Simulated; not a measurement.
**BeSi3Hg2: a trial structure relaxed**

Aim: relax BeSi3Hg2 from this start, ScCo3B2 type (P6/mmm, No. 191), and see where it ends.

Method: DFT PBE, scalar-relativistic, plane waves, PAW.

## Step 1: Starting point

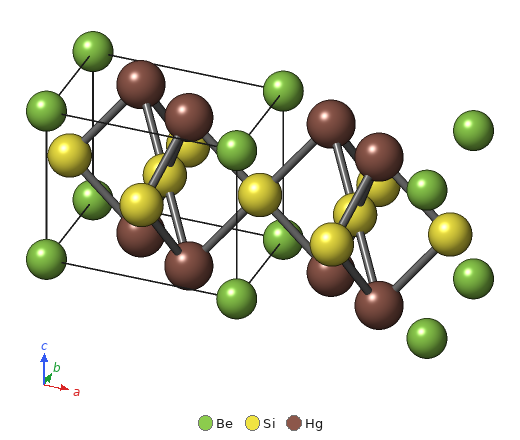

The starting structure, seen slightly off an axis (beryllium green, silicon yellow, mercury brown). 2×1×1 cells are drawn. Atoms on the faces are drawn again on the opposite ones.

Coordinates:

```cif
data_structure
_symmetry_space_group_name_H-M 'P 1'
_symmetry_Int_Tables_number 1
_cell_length_a 5.7564
_cell_length_b 5.7564
_cell_length_c 3.5052
_cell_angle_alpha 90.000
_cell_angle_beta 90.000
_cell_angle_gamma 120.000
_cell_volume 100.59
loop_
_atom_site_label
_atom_site_type_symbol
_atom_site_fract_x
_atom_site_fract_y
_atom_site_fract_z
_atom_site_occupancy
Be1 Be 0.00000 0.00000 0.00000 1
Si1 Si 0.50000 0.00000 0.50000 1
Si2 Si 0.50000 0.50000 0.50000 1
Si3 Si 0.00000 0.50000 0.50000 1
Hg1 Hg 0.33333 0.66667 0.00000 1
Hg2 Hg 0.66667 0.33333 0.00000 1
```

This is candidate A: ScCo3B2 type (P6/mmm, No. 191).

## Step 2: A first look at the start (candidate A)

input.yaml reads:

```yaml
crystal:
  lattice:
    - [5.7564301925, 0.0, 0.0]
    - [-2.8782150962, 4.9852147817, 0.0]
    - [0.0, 0.0, 3.5051932808]
  atoms:
    - { symbol: Be, position: [0.0, 0.0, 0.0] }
    - { symbol: Si, position: [0.5, 0.0, 0.5] }
    - { symbol: Si, position: [0.5, 0.5, 0.5] }
    - { symbol: Si, position: [0.0, 0.5, 0.5] }
    - { symbol: Hg, position: [0.3333333333, 0.6666666667, 0.0] }
    - { symbol: Hg, position: [0.6666666667, 0.3333333333, 0.0] }
basis:
  ecutwfc: 420
kpoints:
  mp_grid: { grid: [6, 6, 6] }
hamiltonian:
  xc: pbe
scf:
  occupations: { method: gaussian, width: 0.1 }
  lower_state_search: "off"
output:
  forces: true
  stress: true
  eigenvalues: true
```

Launch:

```sh
> dft run input.yaml --threads 1 --pin off --max-ram 2560MiB --backend cpu --events-out ev --progress --plain --runs-dir out
```

The log of the run, cut to the lines that bear on the results:

```text
Warning: RAYON_NUM_THREADS=1 ignored (pool sized by the plan → 1); use --threads N
[...]
Pseudopotentials: kind: paw
Pseudopotential: Be, paw, valence charge 2, recommended cutoff 420 eV (normal), Be.paw
Pseudopotential: Si, paw, valence charge 4, recommended cutoff 420 eV (normal), Si.paw
Pseudopotential: Hg, paw, valence charge 20, recommended cutoff 420 eV (normal), Hg.paw
Functional definition: PBE
[...]
Crystal: 6 atoms, lattice volume = 100.589 Å³
Basis set: ecut = 420 eV, 1979 PW (Γ), exchange–correlation on 80×80×48 points (8 copies of the dense FFT grid, shifted against one another)
Bands: 33, of which v1, the nominal top of the filled ones, is band 27 counted from 1 (26 counted from 0)
Symmetry: 24 space group operations
[...]
SCF converged after 7 iterations
Free energy (F): -29617.010196 eV
[...]
E sigma→0 (E₀):  -29617.006142 eV
Entropy (-TS):   -0.008107 eV (-1.351 meV/atom)
Fermi energy:    12.714437 eV
[...]
--- Forces (eV/Å), atoms counted from 1 ---
  atom   1  Be     0.00000000    -0.00000000     0.00000000
  atom   2  Si     0.00000000    -0.00000000     0.00000000
  atom   3  Si     0.00000000     0.00000000     0.00000000
  atom   4  Si     0.00000000     0.00000000     0.00000000
  atom   5  Hg    -0.00000000     0.00000000     0.00000000
  atom   6  Hg     0.00000000    -0.00000000     0.00000000
[...]
--- Stress (GPa, compression-positive) ---
       24.498054      -0.000000       0.000000
       -0.000000      24.498054       0.000000
        0.000000       0.000000      57.653689
  P = ⅓ Tr σ = 35.5499 GPa (355.499 kbar)
--- Band table (eV; the first three rows and the last of 28) ---
[...]
```

Run time: 4.8 s. Hardware: 1 thread of Arm Neoverse V1, shared host; peak memory 0.36 GiB.

Read-out: pressure 35.5 GPa, largest force 0.00 eV/Å, gap on this mesh none (metal). Stress or forces are large, so a loose relaxation on a coarse mesh comes first.

## Step 3: Rough relaxation on the coarse mesh (candidate A)

input.yaml, as its differences from that of step 2:

```diff
@@ -25 +25,6 @@
   eigenvalues: true
+relax:
+  adjacent_minimum: "off"
+  f_tol: 0.04
+  max_steps: 70
+  cell: { stress_tol: 0.4 }
```

Launch:

```sh
> dft run input.yaml --threads 1 --pin off --max-ram 2560MiB --backend cpu --events-out ev --progress --plain --runs-dir out
```

The log of the run:

```text
Warning: RAYON_NUM_THREADS=1 ignored (pool sized by the plan → 1); use --threads N
Engine: dft, aarch64-unknown-linux-gnu
Pseudopotentials: kind: paw
Pseudopotential: Be, paw, valence charge 2, recommended cutoff 420 eV (normal), Be.paw
Pseudopotential: Si, paw, valence charge 4, recommended cutoff 420 eV (normal), Si.paw
Pseudopotential: Hg, paw, valence charge 20, recommended cutoff 420 eV (normal), Hg.paw
Functional definition: PBE
  parameter kappa = 0.804
  parameter beta = 0.06672455060314922
  exchange = pbe_x(kappa = kappa, mu = beta*pi^2/3)
  correlation = pbe_c(beta = beta)
Crystal: 6 atoms, lattice volume = 100.589 Å³
Basis set: ecut = 420 eV, 1979 PW (Γ), exchange–correlation on 80×80×48 points (8 copies of the dense FFT grid, shifted against one another)
Bands: 33, of which v1, the nominal top of the filled ones, is band 27 counted from 1 (26 counted from 0)
Symmetry: 24 space group operations
Space group: P6/mmm (ITA 191), of the structure as read, at distance tolerance 4.7e-5 Å
k-points: 28 of 216
Non-local potential: Be, projectors of the file, l = 0: 2, l = 1: 2, l = 2: 1
Non-local potential: Si, projectors of the file, l = 0: 2, l = 1: 2, l = 2: 2
Non-local potential: Hg, projectors of the file, l = 0: 3, l = 1: 2, l = 2: 2, l = 3: 1
PAW form: soft (Blöchl's): semilocal exchange-correlation on the pseudo side does not see the compensation charge
PAW one-centre angular grid: Be, 110 points (default); XC on 64 Gauss nodes
PAW one-centre angular grid: Si, 110 points (default); XC on 64 Gauss nodes
PAW one-centre angular grid: Hg, 590 points (default); XC on 64 Gauss nodes
Initial density: superposition of atomic densities (neutral atoms: chi_scale 0, normalization atom), corrected by the library's trained network
Initial wavefunctions: pseudopotential atomic-orbital guess
Functional: x = pbe(κ = 0.804, μ = 0.2195149727645171), c = pbe(β = 0.06672455060314922)
SCF iter   1: F=—  HF=-29617.010878 eV  |F-HF|=—  |Δ(HF+E_count)|=         —  Δρ=3.73e-3  dr2=1.09e-2  ethr=1.77e-3  ⟨swp⟩=6.7  Hψ=4107  notcnv=0
preconditioner: auto → Kerker (q_TF=auto, 2.460 Å⁻¹)  [metal: Δε(μ)=0.049 eV  Ē_g=9.722 eV  σ=0.100 eV  W_gap=0.26  n_scr=26 (ndim 8)  ℏωp=22.8 eV  f_vac=0.000  D(μ)=1.59/eV (n_scr^D=6)]
SCF iter   2: F=—  HF=-29617.010335 eV  |F-HF|=—  |Δ(HF+E_count)|=   5.42e-4  Δρ=2.10e-3  dr2=3.95e-3  ethr=2.01e-5  ⟨swp⟩=2.5  Hψ=1640  notcnv=0
SCF iter   3: F=—  HF=-29617.010317 eV  |F-HF|=—  |Δ(HF+E_count)|=   1.85e-5  Δρ=5.68e-4  dr2=5.98e-4  ethr=7.32e-6  ⟨swp⟩=1.8  Hψ=1049  notcnv=0
SCF iter   4: F=—  HF=-29617.010181 eV  |F-HF|=—  |Δ(HF+E_count)|=   1.36e-4  Δρ=1.67e-4  dr2=5.53e-5  ethr=1.11e-6  ⟨swp⟩=2.0  Hψ=990  notcnv=0
SCF iter   5: F=—  HF=-29617.010196 eV  |F-HF|=—  |Δ(HF+E_count)|=   1.51e-5  Δρ=3.81e-5  dr2=1.86e-6  ethr=1.02e-7  ⟨swp⟩=2.0  Hψ=1044  notcnv=0
SCF iter   6: F=—  HF=-29617.010196 eV  |F-HF|=—  |Δ(HF+E_count)|=   3.84e-8  Δρ=1.14e-5  dr2=1.20e-7  ethr=3.45e-9  ⟨swp⟩=2.2  Hψ=1286  notcnv=0
SCF iter   7: F=-29617.010196 eV  HF=-29617.010196 eV  |F-HF|=1.28e-9  |Δ(HF+E_count)|=   9.78e-9  Δρ=1.76e-6  dr2=3.76e-9  ethr=1.85e-10  ⟨swp⟩=7.2  Hψ=3752  notcnv=0
SCF 1 converged in 7 iterations: F = -29617.010196 eV  dr2 = 3.76e-9
relax step   1: F+E_penalty+E_count = -29617.01019587 eV  Δ(F+E_penalty+E_count) = +0.000e0 eV  max|allowed force component| = 1.349e-17 eV/Å  Δτ_max = 0.0000 Å  P = +35.550 GPa  Ω = 100.589 Å³  (7 SCF iters, dr2 threshold 1.00e-7 eV, accepted)
[... from here on, the SCF cycles and remarks between the steps are left out ...]
relax step   2: F+E_penalty+E_count = -29618.86533988 eV  Δ(F+E_penalty+E_count) = -1.855e0 eV  max|allowed force component| = 7.806e-18 eV/Å  Δτ_max = 0.0000 Å  P = +19.514 GPa  Ω = 109.709 Å³  energy of the carried Pulay correction = -2.735e-3 eV  (7 SCF iters, dr2 threshold 6.00e-7 eV, accepted)
relax step   3: F+E_penalty+E_count = -29619.84234354 eV  Δ(F+E_penalty+E_count) = -9.770e-1 eV  max|allowed force component| = 6.168e-18 eV/Å  Δτ_max = 0.0000 Å  P = +9.724 GPa  Ω = 117.806 Å³  energy of the carried Pulay correction = -4.997e-3 eV  (6 SCF iters, dr2 threshold 6.00e-7 eV, accepted)
relax step   4: F+E_penalty+E_count = -29620.30285231 eV  Δ(F+E_penalty+E_count) = -4.605e-1 eV  max|allowed force component| = 2.313e-17 eV/Å  Δτ_max = 0.0000 Å  P = +3.750 GPa  Ω = 124.292 Å³  energy of the carried Pulay correction = -6.726e-3 eV  (6 SCF iters, dr2 threshold 6.00e-7 eV, accepted)
relax step   5: F+E_penalty+E_count = -29620.55696236 eV  Δ(F+E_penalty+E_count) = -2.541e-1 eV  max|allowed force component| = 9.252e-18 eV/Å  Δτ_max = 0.0000 Å  P = +1.137 GPa  Ω = 126.573 Å³  energy of the carried Pulay correction = -7.400e-3 eV  (6 SCF iters, dr2 threshold 6.00e-7 eV, accepted)
relax step   6: F+E_penalty+E_count = -29620.76999833 eV  Δ(F+E_penalty+E_count) = -2.130e-1 eV  max|allowed force component| = 1.927e-17 eV/Å  Δτ_max = 0.0000 Å  P = -0.583 GPa  Ω = 125.915 Å³  energy of the carried Pulay correction = -7.380e-3 eV  (6 SCF iters, dr2 threshold 6.00e-7 eV, accepted)
relax step   7: F+E_penalty+E_count = -29620.97607884 eV  Δ(F+E_penalty+E_count) = -2.061e-1 eV  max|allowed force component| = 7.556e-17 eV/Å  Δτ_max = 0.0000 Å  P = -1.458 GPa  Ω = 121.716 Å³  energy of the carried Pulay correction = -6.506e-3 eV  (6 SCF iters, dr2 threshold 6.00e-7 eV, accepted)
relax step   8: F+E_penalty+E_count = -29621.17438214 eV  Δ(F+E_penalty+E_count) = -1.983e-1 eV  max|allowed force component| = 4.356e-17 eV/Å  Δτ_max = 0.0000 Å  P = -1.116 GPa  Ω = 114.367 Å³  energy of the carried Pulay correction = -4.772e-3 eV  (6 SCF iters, dr2 threshold 6.00e-7 eV, accepted)
relax step   9: F+E_penalty+E_count = -29621.11391944 eV  Δ(F+E_penalty+E_count) = +6.046e-2 eV  max|allowed force component| = 4.318e-17 eV/Å  Δτ_max = 0.0000 Å  P = +0.295 GPa  Ω = 106.214 Å³  energy of the carried Pulay correction = -2.671e-3 eV  (7 SCF iters, dr2 threshold 6.00e-7 eV, rejected (line search))
relax step  10: F+E_penalty+E_count = -29621.22016921 eV  Δ(F+E_penalty+E_count) = -4.579e-2 eV  max|allowed force component| = 5.166e-17 eV/Å  Δτ_max = 0.0000 Å  P = +0.107 GPa  Ω = 111.069 Å³  energy of the carried Pulay correction = -3.915e-3 eV  (8 SCF iters, accepted)
relax step  11: F+E_penalty+E_count = -29621.22252658 eV  Δ(F+E_penalty+E_count) = -2.357e-3 eV  max|allowed force component| = 2.776e-17 eV/Å  Δτ_max = 0.0000 Å  P = -0.355 GPa  Ω = 109.898 Å³  energy of the carried Pulay correction = -3.634e-3 eV  (5 SCF iters, dr2 threshold 6.00e-7 eV, accepted)
relax step  12: F+E_penalty+E_count = -29621.22625948 eV  Δ(F+E_penalty+E_count) = -3.733e-3 eV  max|allowed force component| = 4.163e-17 eV/Å  Δτ_max = 0.0000 Å  P = +0.057 GPa  Ω = 110.196 Å³  energy of the carried Pulay correction = -3.697e-3 eV  (5 SCF iters, dr2 threshold 6.00e-7 eV, accepted)
relax step  13: F+E_penalty+E_count = -29621.81152706 eV  Δ(F+E_penalty+E_count) = -5.853e-1 eV  max|allowed force component| = 6.014e-17 eV/Å  Δτ_max = 0.0000 Å  P = +5.584 GPa  Ω = 110.196 Å³  stress off target by 1.55e1 GPa  SCF on the basis re-selected at this cell (its energy is not comparable with the rows above)  (7 SCF iters)
relax step  14: F+E_penalty+E_count = -29622.12565179 eV  Δ(F+E_penalty+E_count) = -3.141e-1 eV  max|allowed force component| = 2.621e-17 eV/Å  Δτ_max = 0.0000 Å  P = +3.383 GPa  Ω = 111.794 Å³  energy of the carried Pulay correction = -4.316e-4 eV  (6 SCF iters, dr2 threshold 6.00e-7 eV, accepted)
relax step  15: F+E_penalty+E_count = -29622.31975650 eV  Δ(F+E_penalty+E_count) = -1.941e-1 eV  max|allowed force component| = 2.930e-17 eV/Å  Δτ_max = 0.0000 Å  P = +2.079 GPa  Ω = 113.060 Å³  energy of the carried Pulay correction = -8.134e-4 eV  (6 SCF iters, dr2 threshold 6.00e-7 eV, accepted)
relax step  16: F+E_penalty+E_count = -29622.48631108 eV  Δ(F+E_penalty+E_count) = -1.666e-1 eV  max|allowed force component| = 3.547e-17 eV/Å  Δτ_max = 0.0000 Å  P = +0.890 GPa  Ω = 114.206 Å³  energy of the carried Pulay correction = -1.186e-3 eV  (7 SCF iters, dr2 threshold 6.00e-7 eV, accepted)
relax step  17: F+E_penalty+E_count = -29622.60359731 eV  Δ(F+E_penalty+E_count) = -1.173e-1 eV  max|allowed force component| = 4.472e-17 eV/Å  Δτ_max = 0.0000 Å  P = +2.362 GPa  Ω = 112.498 Å³  energy of the carried Pulay correction = -8.145e-4 eV  (6 SCF iters, dr2 threshold 6.00e-7 eV, accepted)
relax step  18: F+E_penalty+E_count = -29622.68182548 eV  Δ(F+E_penalty+E_count) = -7.823e-2 eV  max|allowed force component| = 1.095e-16 eV/Å  Δτ_max = 0.0000 Å  P = -0.164 GPa  Ω = 116.491 Å³  energy of the carried Pulay correction = -1.990e-3 eV  (6 SCF iters, dr2 threshold 6.00e-7 eV, accepted)
relax step  19: F+E_penalty+E_count = -29622.69812710 eV  Δ(F+E_penalty+E_count) = -1.630e-2 eV  max|allowed force component| = 1.172e-16 eV/Å  Δτ_max = 0.0000 Å  P = +0.649 GPa  Ω = 116.516 Å³  energy of the carried Pulay correction = -2.070e-3 eV  (6 SCF iters, dr2 threshold 6.00e-7 eV, accepted)
relax step  20: F+E_penalty+E_count = -29622.70435497 eV  Δ(F+E_penalty+E_count) = -6.228e-3 eV  max|allowed force component| = 8.172e-17 eV/Å  Δτ_max = 0.0000 Å  P = -0.060 GPa  Ω = 117.100 Å³  energy of the carried Pulay correction = -2.235e-3 eV  (5 SCF iters, dr2 threshold 6.00e-7 eV, accepted)
relax step  21: F+E_penalty+E_count = -29622.74741062 eV  Δ(F+E_penalty+E_count) = -4.306e-2 eV  max|allowed force component| = 1.357e-16 eV/Å  Δτ_max = 0.0000 Å  P = +0.496 GPa  Ω = 117.100 Å³  stress off target by 1.48e0 GPa  SCF on the basis re-selected at this cell (its energy is not comparable with the rows above)  (5 SCF iters)
relax step  22: F+E_penalty+E_count = -29622.75905330 eV  Δ(F+E_penalty+E_count) = -1.164e-2 eV  max|allowed force component| = 9.714e-17 eV/Å  Δτ_max = 0.0000 Å  P = +0.384 GPa  Ω = 118.196 Å³  energy of the carried Pulay correction = -2.065e-4 eV  (5 SCF iters, dr2 threshold 6.00e-7 eV, accepted)
relax step  23: F+E_penalty+E_count = -29622.76534947 eV  Δ(F+E_penalty+E_count) = -6.296e-3 eV  max|allowed force component| = 1.095e-16 eV/Å  Δτ_max = 0.0000 Å  P = +0.114 GPa  Ω = 119.625 Å³  energy of the carried Pulay correction = -5.138e-4 eV  (6 SCF iters, dr2 threshold 6.00e-7 eV, accepted)
relax step  24: F+E_penalty+E_count = -29622.77612422 eV  Δ(F+E_penalty+E_count) = -1.077e-2 eV  max|allowed force component| = 1.095e-16 eV/Å  Δτ_max = 0.0000 Å  P = +0.079 GPa  Ω = 120.782 Å³  energy of the carried Pulay correction = -7.711e-4 eV  (5 SCF iters, dr2 threshold 6.00e-7 eV, accepted)
relax step  25: F+E_penalty+E_count = -29622.78175221 eV  Δ(F+E_penalty+E_count) = -5.628e-3 eV  max|allowed force component| = 7.556e-17 eV/Å  Δτ_max = 0.0000 Å  P = +0.293 GPa  Ω = 122.705 Å³  energy of the carried Pulay correction = -1.230e-3 eV  (6 SCF iters, dr2 threshold 6.00e-7 eV, accepted)
relax step  26: F+E_penalty+E_count = -29622.78730694 eV  Δ(F+E_penalty+E_count) = -5.555e-3 eV  max|allowed force component| = 1.079e-16 eV/Å  Δτ_max = 0.0000 Å  P = +0.374 GPa  Ω = 125.056 Å³  energy of the carried Pulay correction = -1.895e-3 eV  (6 SCF iters, dr2 threshold 6.00e-7 eV, accepted)
relax step  27: F+E_penalty+E_count = -29622.78895788 eV  Δ(F+E_penalty+E_count) = -1.651e-3 eV  max|allowed force component| = 1.264e-16 eV/Å  Δτ_max = 0.0000 Å  P = -0.372 GPa  Ω = 125.704 Å³  energy of the carried Pulay correction = -2.139e-3 eV  (5 SCF iters, dr2 threshold 6.00e-7 eV, accepted)
relax step  28: F+E_penalty+E_count = -29622.79006988 eV  Δ(F+E_penalty+E_count) = -1.112e-3 eV  max|allowed force component| = 2.020e-16 eV/Å  Δτ_max = 0.0000 Å  P = +0.029 GPa  Ω = 124.857 Å³  energy of the carried Pulay correction = -1.853e-3 eV  (5 SCF iters, dr2 threshold 6.00e-7 eV, accepted)
relax step  29: F+E_penalty+E_count = -29622.79316685 eV  Δ(F+E_penalty+E_count) = -3.097e-3 eV  max|allowed force component| = 1.881e-16 eV/Å  Δτ_max = 0.0000 Å  P = +0.043 GPa  Ω = 124.857 Å³  stress off target by 1.32e-1 GPa  SCF on the basis re-selected at this cell (its energy is not comparable with the rows above)  (5 SCF iters)
basis re-selected at this cell: Δ(F+E_penalty+E_count) = -3.097e-3 eV, ΔP = +0.014 GPa vs the last step (what re-selecting the basis moved, of the pressure what is left beyond the Pulay correction that the steps carried, after the strain that the cell walked since its last selection, with what the two solves' SCF thresholds leave and, on support functions, any second-order correction that the steps lacked; it is no measure of the basis error at this ecutwfc). The dense FFT grid was sized anew with the basis: this SCF ran on 32×32×45 points, the steps before it on 36×36×40, so part of this shift can come from that change (see relax.cell in the input reference). This SCF's stress stands 1.32e-1 GPa from its target on what of the cell is left free (relax.cell.stress_tol is 4.00e-1 GPa) and its largest allowed force component is 1.88e-16 eV/Å (relax.f_tol is 4.00e-2 eV/Å): within both
SCF converged after 5 iterations
Free energy (F): -29622.793167 eV
Harris-Foulkes:  -29622.793167 eV  (|F-HF|=1.56e-10)
Internal energy: -29622.772012 eV  (E = F + TS)
E sigma→0 (E₀):  -29622.782589 eV
Entropy (-TS):   -0.021155 eV (-3.526 meV/atom)
Fermi energy:    9.204923 eV
--- Per-component energies (eV) ---
  E_band       = -964.076018
  E_kinetic    = 1339.851205
  E_local      = -8300.631300  (includes V_loc(G=0)·N_el)
  E_nonlocal   = 223.985588
  E_hartree    = 3670.771060
  E_xc         = -624.031425
  E_vxc        = -682.844176  (∫ρ·V_xc dr)
  E_paw        = -21482.630955  (= ΣΔE_a)
  E_vpaw       = -885.982110  (= ΣTr[D̂ρ^β])
  E_aug_tail   = 0.001843  (compensation charges beyond the density's cutoff)
  E_ewald      = -4450.088027
  E_smearing   = -0.021155  (= −TS)
  E_closure    = 0.000000  (closes the sum)
  Σ components = -29622.793167   (vs F -29622.793167, Δ=0.00e0)
--- Forces (eV/Å), atoms counted from 1 ---
  atom   1  Be     0.00000000     0.00000000     0.00000000
  atom   2  Si     0.00000000    -0.00000000     0.00000000
  atom   3  Si     0.00000000     0.00000000     0.00000000
  atom   4  Si    -0.00000000    -0.00000000     0.00000000
  atom   5  Hg     0.00000000    -0.00000000     0.00000000
  atom   6  Hg    -0.00000000     0.00000000     0.00000000
  max |Σ_I F_I| component: 3.70e-17 eV/Å
--- Stress (GPa, compression-positive) ---
       -0.001236       0.000000      -0.000000
       -0.000000      -0.001236      -0.000000
       -0.000000      -0.000000       0.132123
  P = ⅓ Tr σ = 0.0432 GPa (0.432 kbar)
--- Band table (eV; the first three rows and the last of 28) ---
  k-point 0: bands = ["-106.2511", "-106.2435", "-54.7617", "-54.7617", "-54.6702", "-54.6702", "-54.6132", "-54.5965", "-2.6359", "0.0724", "1.4072", "1.4072", "1.5124", "1.5124", "1.5500", "1.5500", "2.2107", "2.4571", "2.4571", "2.8523", "3.7691", "4.5737", "5.6178", "5.6178", "6.9333", "6.9333", "10.5520", "11.3672", "11.7104", "11.7221", "11.7221", "12.1588", "12.1588"]
[... 3 lines left out ...]
--- Relaxed structure (26 steps of the walk, 25 accepted, 3 SCFs on fresh bases) ---
  F+E_penalty+E_count = -29622.79316685 eV   max|allowed force component| = 1.881e-16 eV/Å   (the final SCF, on the basis selected at the relaxed cell)
  cell:  # Å, volume = 124.8570 Å³
    - [4.785728121348993, -2.399976285460799e-11, 0.0]
    - [-2.392864060653712, 4.144562128705806, 0.0]
    - [0.0, 0.0, 6.294861502657091]
  atoms:
    - { symbol: Be, position: [-6.483718516990934e-34, -1.2743470830738924e-35, 0.0] }
    - { symbol: Si, position: [0.49999999999999994, -4.0389678347315804e-28, 0.49999999999999994] }
    - { symbol: Si, position: [0.5, 0.5000000000000001, 0.49999999999999994] }
    - { symbol: Si, position: [5.551115123125783e-17, 0.5000000000000001, 0.49999999999999994] }
    - { symbol: Hg, position: [0.3333333333333333, 0.6666666666666667, 0.0] }
    - { symbol: Hg, position: [0.6666666666666667, 0.3333333333333333, 0.0] }
```

Run time: 2.8 min. Hardware: 1 thread of Arm Neoverse V1, shared host; peak memory 0.37 GiB.

Relaxation path:

```csv
step,E - E(step 1) (eV/cell),largest force component (eV/Å),pressure (GPa),volume (Å³)
1,0.0000,0.0000,35.55,100.59
2,-1.8551,0.0000,19.51,109.71
3,-2.8321,0.0000,9.72,117.81
4,-3.2927,0.0000,3.75,124.29
5,-3.5468,0.0000,1.14,126.57
6,-3.7598,0.0000,-0.58,125.91
7,-3.9659,0.0000,-1.46,121.72
8,-4.1642,0.0000,-1.12,114.37
9,-4.1037,0.0000,0.30,106.21
10,-4.2100,0.0000,0.11,111.07
11,-4.2123,0.0000,-0.36,109.90
12,-4.2161,0.0000,0.06,110.20
13,-4.8013,0.0000,5.58,110.20
14,-5.1155,0.0000,3.38,111.79
15,-5.3096,0.0000,2.08,113.06
16,-5.4761,0.0000,0.89,114.21
17,-5.5934,0.0000,2.36,112.50
18,-5.6716,0.0000,-0.16,116.49
19,-5.6879,0.0000,0.65,116.52
20,-5.6942,0.0000,-0.06,117.10
21,-5.7372,0.0000,0.50,117.10
22,-5.7489,0.0000,0.38,118.20
23,-5.7552,0.0000,0.11,119.62
24,-5.7659,0.0000,0.08,120.78
25,-5.7716,0.0000,0.29,122.70
26,-5.7771,0.0000,0.37,125.06
27,-5.7788,0.0000,-0.37,125.70
28,-5.7799,0.0000,0.03,124.86
29,-5.7830,0.0000,0.04,124.86
```

Step 1 is the start. Steps 13, 21, 29 each repeat the geometry before them on a plane-wave basis chosen anew, so the energy can jump there without any move. Step 9 was tried and not accepted.

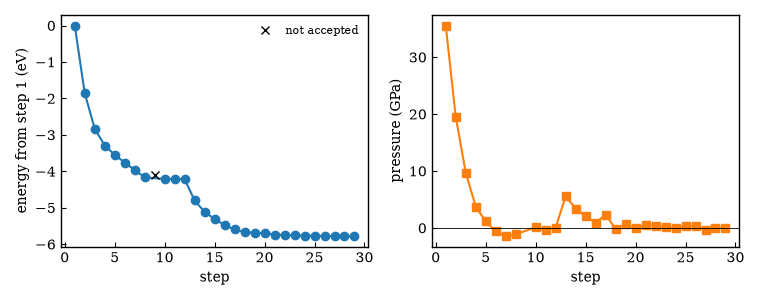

Energy and pressure along the relaxation.

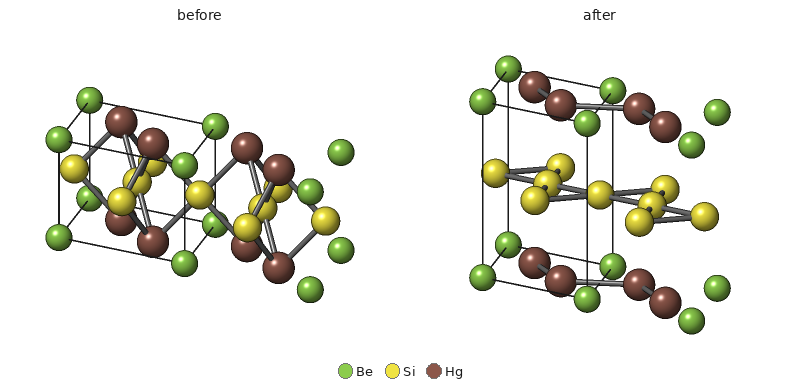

The structure before (left) and after (right) the relaxation, drawn at the same scale.

|  | before | after | change |
| --- | --- | --- | --- |
| a (Å) | 5.756 | 4.786 | -16.9 % |
| b (Å) | 5.756 | 4.786 | -16.9 % |
| c (Å) | 3.505 | 6.295 | +79.6 % |
| volume (Å³/atom) | 16.76 | 20.81 | +24.1 % |
| shortest distance (Å) | 2.415 | 2.393 | -0.9 % |
| space group (0.01 Å) | P6/mmm | P6/mmm | same |

Forces and stress were held to the start's 24 operations: a distortion of lower symmetry was not tested.

[end of part 1 of 3]
